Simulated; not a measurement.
# States layer by layer in Ti₂CS₂ MXene monolayer

The density of states of Ti₂CS₂ MXene monolayer, projected onto the atoms of each layer (LDA, 18 × 18 k-points in the plane). Symbols along the top name the layers, the dashed line is the Fermi level. The brightest or darkest 1 % of values share one colour.

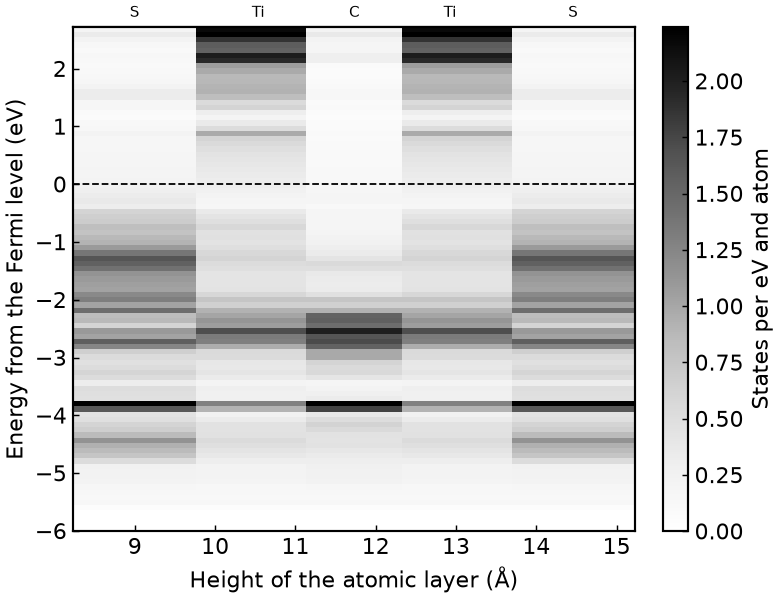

Within 1 eV of the Fermi level the Ti layers at 10.5 and 12.9 Å have the most states, 0.43 per eV and atom, and the C layer at 11.7 Å the fewest, 0.15. Only some of the empty bands were computed, so the map stops below the last of them and may lack states near its top. The sheet is a model: the run doesn't tell whether it can be made.

Cost of the run (SCF, bands and DOS, LDA, Ti2CS2, 5 atoms, k-mesh 18×18×1, cutoff 420 eV): 15 s of wall time on 4 threads of Arm Neoverse V2, shared host.
